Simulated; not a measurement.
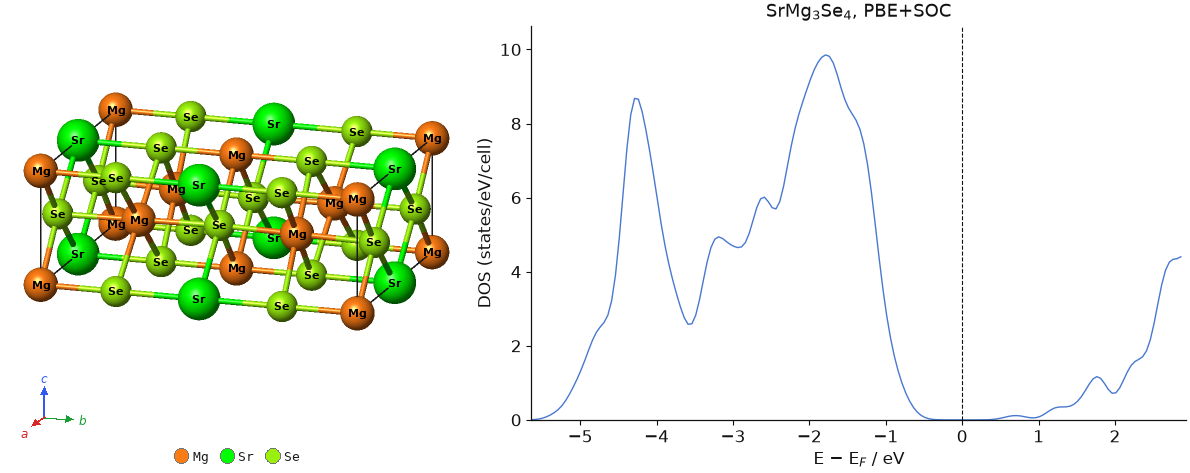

Density of states, beside the structure. Energies are counted from the Fermi level, put mid-gap where there is a gap. The curve is built from the levels of the k mesh with Gaussians 0.3 eV wide, which also blur the band edges.

The material is SrMg3Se4, space group Cmmm (No. 65), 8 atoms in the cell; a = 6.97 Å, b = 6.97 Å, c = 4.03 Å, α = 90.00°, β = 90.00°, γ = 109.19°.

Level of theory: DFT, PBE with spin-orbit coupling, plane waves, PAW, 4×4×6 k mesh, 420 eV cutoff.

Is there a gap at the Fermi level, and how wide?

Answer. There is a gap; over the k points computed it is 1.28 eV (indirect; the smallest direct gap is 1.40 eV).

Run time: the run behind this (8 atoms in its input) needed 1.8 min (wall time) on 4 threads of Arm Neoverse N1, with a peak memory of 1.8 GiB. The host was shared with other jobs. The program was a development build.
